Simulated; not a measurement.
## InS monolayer under uniaxial strain along the armchair direction, normal to a, with the width clamped

Aim: how do the optical modes of InS monolayer shift and split under this strain?

Method: DFT PBEsol, scalar-relativistic, plane waves, PAW; PAW set soft_1.

## (1) Starting point

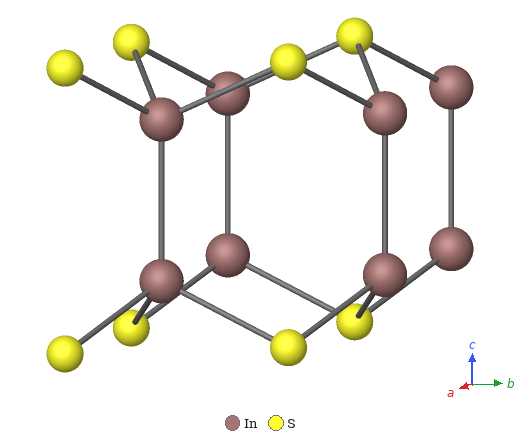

The cell as given, slightly off an axis (indium brown, sulfur yellow). 2×2×1 cells are drawn.

The cell holds 4 atoms: 2 In and 2 S. Cell: a = 3.950 Å, b = 3.950 Å, c = 33.700 Å, α = 90.0°, β = 90.0°, γ = 120.0°. Vacuum lies along c. The height across the vacuum is the one that the program set for its solve, not the one typed.

## (2) Relaxation

Harmonic phonons are second derivatives at a point where the forces vanish, and they are wanted at zero stress, so atoms and cell are relaxed first. The program lengthens the typed cell of 22.0 Å along the normal to 33.7 Å, as its cut-off of the electrostatics needs, and moves no atom.

File input.yaml:

```yaml
crystal:
  lattice:
    - [3.95, 0.0, 0.0]
    - [-1.975, 3.4208, 0.0]
    - [0.0, 0.0, 22.0]
  atoms:
    - { symbol: In, position: [0.333333, 0.666667, 0.563636] }
    - { symbol: In, position: [0.333333, 0.666667, 0.436364] }
    - { symbol: S, position: [0.666667, 0.333333, 0.6125] }
    - { symbol: S, position: [0.666667, 0.333333, 0.3875] }
  periodic: [true, true, false]
kpoints:
  mp_grid: { grid: [9, 9, 1] }
hamiltonian:
  xc: pbesol
  pseudopotentials: { kind: paw, paw: { folder: soft_1 }, xc_functional: pbe }
scf:
  occupations: { method: gaussian, width: 0.02 }
output:
  forces: true
  stress: true
  eigenvalues: true
relax:
  adjacent_minimum: "off"
  f_tol: 0.005
  max_steps: 80
  cell: { stress_2d_tol: 0.02 }
```

Command:

```bash
dft run input.yaml --threads 4 --pin off --max-ram 16384MiB --backend cpu --events-out ev --progress --plain --runs-dir out
```

Numbers of over 12 decimals in the logs are rounded to 6 here.

Output:

```text
Warning: crystal.periodic: the lattice vector that does not repeat stood 0.000° off the slab's normal, 22.000 Å along it as the deck builds it. The run solves the slab on a vector along the normal, 33.700 Å long, with every atom where it was (on the deck's vector they left 17.05 Å outside them, and the widest stretch free of ions among them is 2.80 Å). A fractional position that the run reports is one of the run's ce [...]
Warning: the atoms were moved onto the symmetric positions of the space group found under crystal.symmetry.tolerance 1.0e-5 (fractional; no operation is sought that the atoms, as they stand in a round, miss by more than twice it, and no atom is moved by as much as it), and the run uses the moved positions. Before a round's move an operation carried an atom to 3.95e-6 Å from where it should land, the largest such dist [...]
crystal.periodic: the lattice vector that does not repeat stood 0.000° off the slab's normal, 22.000 Å along it as the deck builds it. The run solves the slab on a vector along the normal, 33.700 Å long, with every atom where it was (on the deck's vector they left 17.05 Å outside them, and the widest stretch free of ions among them is 2.80 Å). A fractional position that the run reports is one of the run's cell, which [...]
Engine: dft, aarch64-unknown-linux-gnu
Pseudopotentials: kind: paw
Pseudopotential: In, paw, valence charge 13, recommended cutoff 420 eV (normal), soft_1/In.paw
Pseudopotential: S, paw, valence charge 6, recommended cutoff 420 eV (normal), soft_1/S.paw
Functional definition: PBEsol
  exchange = pbesol_x
  correlation = pbesol_c
Crystal: 4 atoms, lattice volume = 455.360 Å³
Basis set: ecut = 420 eV, 8981 PW (Γ), exchange–correlation on 54×54×480 points (8 copies of the dense FFT grid, shifted against one another)
Bands: 23, of which v1, the nominal top of the filled ones, is band 19 counted from 1 (18 counted from 0)
Symmetry: 12 space group operations
Space group: P-6m2 (ITA 187), of the structure as read, at distance tolerance 7.7e-5 Å
k-points: 12 of 81 (time reversal used)
Non-local potential: In, projectors of the file, l = 0: 2, l = 1: 2, l = 2: 2, l = 3: 1
Non-local potential: S, projectors of the file, l = 0: 2, l = 1: 2, l = 2: 1
PAW form: soft (Blöchl's): semilocal exchange-correlation on the pseudo side does not see the compensation charge
PAW frozen core: In, regenerated for the run's functional, and the local potential with it (the file was generated under x = pbe(κ = 0.804, μ = 0.219515), c = pbe(β = 0.066725))
PAW frozen core: S, regenerated for the run's functional, and the local potential with it (the file was generated under x = pbe(κ = 0.804, μ = 0.219515), c = pbe(β = 0.066725))
PAW one-centre angular grid: In, 590 points (default); XC on 64 Gauss nodes
PAW one-centre angular grid: S, 110 points (default); XC on 64 Gauss nodes
Initial density: superposition of atomic densities (neutral atoms: chi_scale 0, normalization atom)
Initial wavefunctions: pseudopotential atomic-orbital guess
Functional: x = pbesol(κ = 0.804, μ = 0.123457), c = pbesol(β = 0.046)
SCF iter   1: F=—  HF=-12823.504762 eV  |F-HF|=—  |Δ(HF+E_count)|=         —  Δρ=1.77e-2  dr2=2.72e0  ethr=3.10e-3  ⟨swp⟩=15.4  Hψ=2428  notcnv=0
preconditioner: auto → Resta (q_TF=auto, 1.804 Å⁻¹)  ε∞=1.7  [insulator: Δε(μ)=1.566 eV  Ē_g=13.025 eV  σ=0.020 eV  W_gap=1.00  n_scr=18 (ndim 8)  ℏωp=10.7 eV  f_vac=0.735  D(μ)=0.00/eV (n_scr^D=0)  ε∞_Penn≈1.7  vacuum switching on, ρ_ref=1.2e-2 e/Å³]
SCF iter   2: F=—  HF=-12822.829878 eV  |F-HF|=—  |Δ(HF+E_count)|=   6.75e-1  Δρ=8.69e-3  dr2=5.47e-1  ethr=3.10e-3  ⟨swp⟩=5.0  Hψ=848  notcnv=0
SCF iter   3: F=—  HF=-12822.752998 eV  |F-HF|=—  |Δ(HF+E_count)|=   7.69e-2  Δρ=4.31e-3  dr2=9.98e-2  ethr=1.44e-3  ⟨swp⟩=5.2  Hψ=729  notcnv=0
SCF iter   4: F=—  HF=-12822.742798 eV  |F-HF|=—  |Δ(HF+E_count)|=   1.02e-2  Δρ=1.92e-3  dr2=1.77e-2  ethr=2.63e-4  ⟨swp⟩=3.8  Hψ=649  notcnv=0
SCF iter   5: F=—  HF=-12822.740692 eV  |F-HF|=—  |Δ(HF+E_count)|=   2.11e-3  Δρ=4.25e-4  dr2=1.07e-3  ethr=4.66e-5  ⟨swp⟩=2.9  Hψ=534  notcnv=0
SCF iter   6: F=—  HF=-12822.740728 eV  |F-HF|=—  |Δ(HF+E_count)|=   3.62e-5  Δρ=9.80e-5  dr2=5.32e-5  ethr=2.81e-6  ⟨swp⟩=3.1  Hψ=659  notcnv=0
SCF iter   7: F=—  HF=-12822.740743 eV  |F-HF|=—  |Δ(HF+E_count)|=   1.50e-5  Δρ=3.31e-5  dr2=9.05e-6  ethr=1.40e-7  ⟨swp⟩=2.8  Hψ=562  notcnv=0
SCF iter   8: F=—  HF=-12822.740741 eV  |F-HF|=—  |Δ(HF+E_count)|=   1.48e-6  Δρ=5.72e-6  dr2=1.69e-7  ethr=2.38e-8  ⟨swp⟩=3.2  Hψ=680  notcnv=0
SCF iter   9: F=-12822.740741 eV  HF=-12822.740741 eV  |F-HF|=8.19e-9  |Δ(HF+E_count)|=   6.61e-8  Δρ=1.38e-6  dr2=1.03e-8  ethr=2.63e-10  ⟨swp⟩=10.8  Hψ=1808  notcnv=0
SCF 1 converged in 9 iterations: F = -12822.740741 eV  dr2 = 1.03e-8
  greatest PAW one-centre occupation: 0.982 electrons in one spin orbital (limit 2), on the In atom at site 1 (counted from 0), in its partial waves of l = 2
relax step   1: F+E_penalty+E_count = -12822.74074120 eV  Δ(F+E_penalty+E_count) = +0.000e0 eV  max|allowed force component| = 3.777e-1 eV/Å  Δτ_max = 0.0000 Å  P = -1.036 N/m  Ω = 455.360 Å³  fix = [c, alpha, beta]  reactions: c -0.000 N/m  (9 SCF iters, dr2 threshold 1.00e-7 eV, accepted)
Crystal: 4 atoms, lattice volume = 437.330 Å³
Basis set: ecut = 420 eV, 8657 PW (Γ), exchange–correlation on 54×54×480 points (8 copies of the dense FFT grid, shifted against one another)
Initial density: handed on by an earlier stage of this run
Initial wavefunctions: those handed on with the density
iter 1 solved again at ethr=1.21e-4 eV; its pass at ethr=3.10e-3 eV (dr2=4.58e-2 eV) is discarded
SCF iter   1: F=—  HF=-12822.800167 eV  |F-HF|=—  |Δ(HF+E_count)|=         —  Δρ=2.20e-3  dr2=4.68e-2  ethr=1.21e-4  ⟨swp⟩=2.6  Hψ=2544  notcnv=0
preconditioner: auto → Resta (q_TF=auto, 1.816 Å⁻¹)  ε∞=1.7  [insulator: Δε(μ)=1.828 eV  Ē_g=13.273 eV  σ=0.020 eV  W_gap=1.00  n_scr=18 (ndim 8)  ℏωp=10.9 eV  f_vac=0.737  D(μ)=0.00/eV (n_scr^D=0)  ε∞_Penn≈1.7  vacuum switching on, ρ_ref=1.3e-2 e/Å³]
SCF iter   2: F=—  HF=-12822.791800 eV  |F-HF|=—  |Δ(HF+E_count)|=   8.37e-3  Δρ=1.36e-3  dr2=1.62e-2  ethr=1.21e-4  ⟨swp⟩=4.5  Hψ=646  notcnv=0
SCF iter   3: F=—  HF=-12822.788745 eV  |F-HF|=—  |Δ(HF+E_count)|=   3.05e-3  Δρ=6.64e-4  dr2=2.76e-3  ethr=4.25e-5  ⟨swp⟩=4.6  Hψ=668  notcnv=0
SCF iter   4: F=—  HF=-12822.788131 eV  |F-HF|=—  |Δ(HF+E_count)|=   6.14e-4  Δρ=2.38e-4  dr2=3.27e-4  ethr=7.25e-6  ⟨swp⟩=2.5  Hψ=477  notcnv=0
SCF iter   5: F=—  HF=-12822.788102 eV  |F-HF|=—  |Δ(HF+E_count)|=   2.94e-5  Δρ=5.64e-5  dr2=1.20e-5  ethr=8.62e-7  ⟨swp⟩=3.0  Hψ=599  notcnv=0
[...]
relax step   2: F+E_penalty+E_count = -12822.78810288 eV  Δ(F+E_penalty+E_count) = -4.736e-2 eV  max|allowed force component| = 4.321e-1 eV/Å  Δτ_max = 0.1054 Å  P = -1.248 N/m  Ω = 437.330 Å³  energy of the carried Pulay correction = +5.026e-4 eV  fix = [c, alpha, beta]  reactions: c -0.000 N/m  (7 SCF iters, dr2 threshold 4.00e-7 eV, accepted)
Crystal: 4 atoms, lattice volume = 435.156 Å³
Basis set: ecut = 420 eV, 8597 PW (Γ), exchange–correlation on 54×54×480 points (8 copies of the dense FFT grid, shifted against one another)
iter 1 solved again at ethr=4.79e-6 eV; its pass at ethr=3.10e-3 eV (dr2=1.82e-3 eV) is discarded
SCF iter   1: F=—  HF=-12822.801479 eV  |F-HF|=—  |Δ(HF+E_count)|=         —  Δρ=6.87e-4  dr2=1.52e-3  ethr=4.79e-6  ⟨swp⟩=3.2  Hψ=2507  notcnv=0
preconditioner: auto → Resta (q_TF=auto, 1.817 Å⁻¹)  ε∞=1.7  [insulator: Δε(μ)=1.825 eV  Ē_g=13.317 eV  σ=0.020 eV  W_gap=1.00  n_scr=18 (ndim 8)  ℏωp=11.0 eV  f_vac=0.738  D(μ)=0.00/eV (n_scr^D=0)  ε∞_Penn≈1.7  vacuum switching on, ρ_ref=1.3e-2 e/Å³]
SCF iter   2: F=—  HF=-12822.801090 eV  |F-HF|=—  |Δ(HF+E_count)|=   3.89e-4  Δρ=3.34e-4  dr2=3.09e-4  ethr=4.00e-6  ⟨swp⟩=2.4  Hψ=417  notcnv=0
SCF iter   3: F=—  HF=-12822.801131 eV  |F-HF|=—  |Δ(HF+E_count)|=   4.08e-5  Δρ=1.09e-4  dr2=2.66e-4  ethr=8.12e-7  ⟨swp⟩=2.8  Hψ=543  notcnv=0
SCF iter   4: F=—  HF=-12822.801083 eV  |F-HF|=—  |Δ(HF+E_count)|=   4.71e-5  Δρ=3.59e-5  dr2=5.93e-6  ethr=7.01e-7  ⟨swp⟩=3.2  Hψ=475  notcnv=0
SCF iter   5: F=—  HF=-12822.801084 eV  |F-HF|=—  |Δ(HF+E_count)|=   8.80e-7  Δρ=9.87e-6  dr2=4.44e-7  ethr=1.56e-8  ⟨swp⟩=3.5  Hψ=721  notcnv=0
SCF iter   6: F=-12822.801084 eV  HF=-12822.801084 eV  |F-HF|=2.01e-8  |Δ(HF+E_count)|=   3.40e-8  Δρ=2.37e-6  dr2=2.62e-8  ethr=1.05e-9  ⟨swp⟩=10.4  Hψ=1700  notcnv=0
SCF 3 converged in 6 iterations: F = -12822.801084 eV  dr2 = 2.62e-8
relax step   3: F+E_penalty+E_count = -12822.80108434 eV  Δ(F+E_penalty+E_count) = -1.298e-2 eV  max|allowed force component| = 7.421e-2 eV/Å  Δτ_max = 0.0243 Å  P = -0.548 N/m  Ω = 435.156 Å³  energy of the carried Pulay correction = +5.646e-4 eV  fix = [c, alpha, beta]  reactions: c -0.000 N/m  (6 SCF iters, dr2 threshold 4.00e-7 eV, accepted)
[...]
relax step   4: F+E_penalty+E_count = -12822.80368811 eV  Δ(F+E_penalty+E_count) = -2.604e-3 eV  max|allowed force component| = 7.137e-3 eV/Å  Δτ_max = 0.0090 Å  P = +0.010 N/m  Ω = 431.329 Å³  energy of the carried Pulay correction = +6.744e-4 eV  fix = [c, alpha, beta]  reactions: c +0.000 N/m  (5 SCF iters, dr2 threshold 3.44e-7 eV, accepted)
[...]
relax step   5: F+E_penalty+E_count = -12822.80370321 eV  Δ(F+E_penalty+E_count) = -1.511e-5 eV  max|allowed force component| = 1.143e-4 eV/Å  Δτ_max = 0.0016 Å  P = -0.000 N/m  Ω = 431.324 Å³  energy of the carried Pulay correction = +6.745e-4 eV  fix = [c, alpha, beta]  reactions: c -0.000 N/m  (6 SCF iters, dr2 threshold 3.18e-9 eV, accepted)
Initial wavefunctions: pseudopotential atomic-orbital guess (no wavefunctions were taken with the density)
iter 1 solved again at ethr=1.28e-6 eV; its pass at ethr=3.10e-3 eV (dr2=4.88e-4 eV) is discarded
SCF iter   1: F=—  HF=-12822.803053 eV  |F-HF|=—  |Δ(HF+E_count)|=         —  Δρ=2.79e-5  dr2=7.40e-7  ethr=1.28e-6  ⟨swp⟩=4.6  Hψ=3511  notcnv=0
eigensolver tolerance schedule: the retry pair's looser diagonalisation over-reported the residual by 658.59 of it (diagonalisation noise at 0.38 of the residual, at the tolerance the schedule requests for it); recorded, not acted on — ethr = c·dr2/N_el stays at c = 1.0e-1
SCF iter   2: F=—  HF=-12822.803079 eV  |F-HF|=—  |Δ(HF+E_count)|=   2.62e-5  Δρ=1.36e-5  dr2=3.33e-7  ethr=1.95e-9  ⟨swp⟩=4.9  Hψ=919  notcnv=0
SCF iter   3: F=—  HF=-12822.803079 eV  |F-HF|=—  |Δ(HF+E_count)|=   1.23e-7  Δρ=5.97e-6  dr2=1.05e-7  ethr=8.76e-10  ⟨swp⟩=3.3  Hψ=527  notcnv=0
SCF iter   4: F=—  HF=-12822.803079 eV  |F-HF|=—  |Δ(HF+E_count)|=   3.76e-8  Δρ=2.35e-6  dr2=4.07e-8  ethr=2.76e-10  ⟨swp⟩=3.6  Hψ=574  notcnv=0
SCF iter   5: F=—  HF=-12822.803079 eV  |F-HF|=—  |Δ(HF+E_count)|=   5.61e-9  Δρ=6.50e-7  dr2=2.25e-9  ethr=1.07e-10  ⟨swp⟩=3.1  Hψ=577  notcnv=0
SCF iter   6: F=—  HF=-12822.803079 eV  |F-HF|=—  |Δ(HF+E_count)|=  2.78e-10  Δρ=7.41e-8  dr2=2.58e-11  ethr=5.92e-12  ⟨swp⟩=3.1  Hψ=564  notcnv=0
SCF iter   7: F=-12822.803079 eV  HF=-12822.803079 eV  |F-HF|=3.64e-11  |Δ(HF+E_count)|=  1.82e-11  Δρ=2.08e-8  dr2=8.79e-13  ethr=1.00e-12  ⟨swp⟩=10.2  Hψ=2375  notcnv=0
SCF 6 converged in 7 iterations: F = -12822.803079 eV  dr2 = 8.79e-13
relax step   6: F+E_penalty+E_count = -12822.80307939 eV  Δ(F+E_penalty+E_count) = +6.238e-4 eV  max|allowed force component| = 1.337e-4 eV/Å  Δτ_max = 0.0000 Å  P = -0.003 N/m  Ω = 431.324 Å³  fix = [c, alpha, beta]  reactions: c -0.000 N/m  stress off target by 3.36e-3 N/m on what of the cell is left free  SCF on the basis re-selected at this cell (its energy is not comparable with the rows above)  (7 SCF iters)
basis re-selected at this cell: Δ(F+E_penalty+E_count) = +6.238e-4 eV, ΔP = -0.003 N/m vs the last step (what re-selecting the basis moved, of the pressure what is left beyond the Pulay correction that the steps carried, after the strain that the cell walked since its last selection, with what the two solves' SCF thresholds leave and, on support functions, any second-order correction that the steps lacked; it is no m [...]
SCF converged after 7 iterations
Free energy (F): -12822.803079 eV
Harris-Foulkes:  -12822.803079 eV  (|F-HF|=3.64e-11)
Internal energy: -12822.803079 eV  (E = F + TS)
E sigma→0 (E₀):  -12822.803079 eV
Fermi energy:    -5.463629 eV
--- Per-component energies (eV) ---
  E_band       = -596.375394
  E_kinetic    = 647.688626
  E_local      = -66135.352921  (includes V_loc(G=0)·N_el)
  E_nonlocal   = 726.830411
  E_hartree    = 32541.079088
  E_xc         = -458.020465
  E_vxc        = -342.618140  (∫ρ·V_xc dr)
  E_paw        = -9461.402480  (= ΣΔE_a)
  E_vpaw       = -575.081830  (= ΣTr[D̂ρ^β])
  E_aug_tail   = 0.000277  (compensation charges beyond the density's cutoff)
  E_ewald      = 29315.778679
  E_core_change = 0.595706  (= ΣΔE_core)
  E_smearing   = -0.000000  (= −TS)
  E_closure    = -0.000000  (closes the sum)
  Σ components = -12822.803079   (vs F -12822.803079, Δ=0.00e0)
--- Forces (eV/Å), atoms counted from 1 ---
  atom   1  In     0.00000000    -0.00000000     0.00005845
  atom   2  In     0.00000000    -0.00000000    -0.00005845
  atom   3  S      0.00000000     0.00000000     0.00013375
  atom   4  S      0.00000000     0.00000000    -0.00013375
  max |Σ_I F_I| component: 1.67e-16 eV/Å
--- 2D stress c σ (N/m, compression-positive) ---
       -0.003359       0.000000       0.000000
        0.000000      -0.003359      -0.000000
        0.000000      -0.000000      -0.000000
  P = ½ c Tr σ = -0.0034 N/m
--- Band table (eV; the first three rows and the last of 12) ---
  k-point 0: bands = [... 15 lower, -7.1122, -7.0471, -7.0471, -6.5023, -4.5213, -3.1513, -0.7777, -0.7777]
  k-point 1: bands = [... 15 lower, -7.6287, -7.2578, -7.1766, -6.4352, -3.9981, -2.5920, -1.4607, -0.6615]
  k-point 2: bands = [... 15 lower, -8.2563, -7.5942, -7.4780, -6.4234, -3.3882, -2.9188, -1.3081, -1.1093]
  k-point 11: bands = [... 15 lower, -9.4649, -8.2480, -7.8164, -7.3219, -3.7404, -2.7766, -2.1574, -1.1434]
--- Relaxed structure (5 steps of the walk, 5 accepted, 1 SCFs on fresh bases) ---
  F+E_penalty+E_count = -12822.80307939 eV   max|allowed force component| = 1.337e-4 eV/Å   (the final SCF, on the basis selected at the relaxed cell)
  cell:  # Å, volume = 431.3244 Å³
    - [3.844340, 0.0, 0]
    - [-1.922170, 3.329296, 0]
    - [0, 0, 33.7]
  atoms:
    - { symbol: In, position: [0.333333, 0.666667, 0.367617] }
    - { symbol: In, position: [0.333333, 0.666667, 0.285202] }
    - { symbol: S, position: [0.666667, 0.333333, 0.402858] }
    - { symbol: S, position: [0.666667, 0.333333, 0.249961] }
```

Run time: 23 s. Hardware: 4 threads of Arm Neoverse V1, shared host; peak memory 0.72 GiB.

The steps of the relaxation:

```
step  energy less that of the first step (eV)  largest force component (eV/Å)  volume (Å³)
   1                                   0.0000                          0.3777       455.36
   2                                  -0.0474                          0.4321       437.33
   3                                  -0.0603                          0.0742       435.16
   4                                  -0.0629                          0.0071       431.33
   5                                  -0.0630                          0.0001       431.32
  6*                                  -0.0623                          0.0001       431.32
```

Relaxation steps marked * repeat the geometry before them on a plane-wave basis chosen anew for their cell, so energy and pressure can jump there.

The run keeps the 12 symmetry operations that it works with, so distortions that break them were not tested.

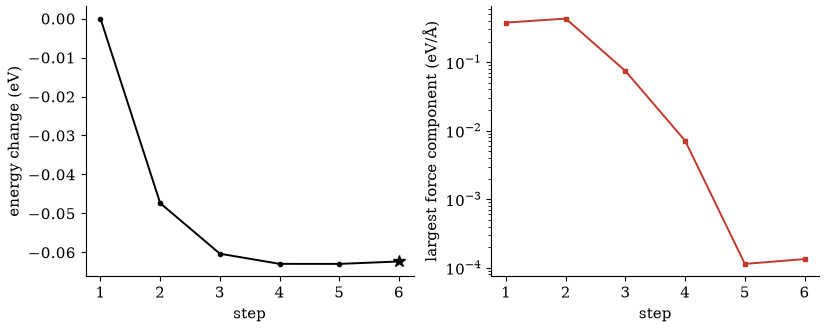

Energy and largest force along the relaxation. Stars mark steps on a basis chosen anew.

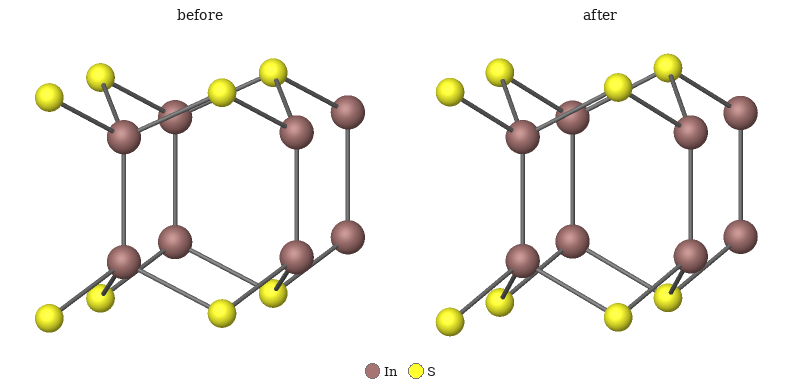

The structure before and after the relaxation, drawn at the same scale.

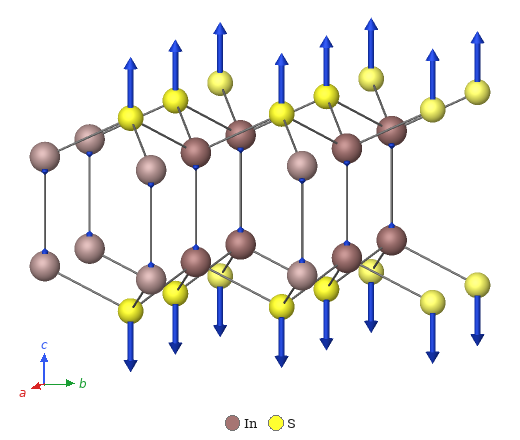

Displacements in the relaxation, exaggerated, measured against the changing cell; the longest in the cell stands for 0.10 Å. 2×2×1 cells are drawn. Some periodic images of atoms are drawn too.

```
cell as run  before  after  change
      a (Å)   3.950  3.844  -2.7 %
      b (Å)   3.950  3.844  -2.7 %
```

The atoms that moved most (Å, along periodic axes as changes of fractional coordinates times the final cell, across vacuum about the mean position):

```
atom     dx     dy      dz  length
  S4  0.000  0.000  -0.101   0.101
  S3  0.000  0.000   0.101   0.101
 In2  0.000  0.000   0.011   0.011
 In1  0.000  0.000  -0.011   0.011
```

Numbers from this step:

- gap on the k-mesh: 1.885 eV
- area per atom: 3.2 Å²

The relaxation ends with a largest force component of 1.3e-4 eV/Å.

(Continued in part 2 of 3.)

[Logs are printed without paths, hosts, clocks, repeated set-up lines and the standing remarks that a program may print on its own settings, such as how far it seeks lower states.]

[Hosts, paths, dates, database ids (printed as entryN), source tags and the programs' standing remarks are cut or masked in the printed files.]
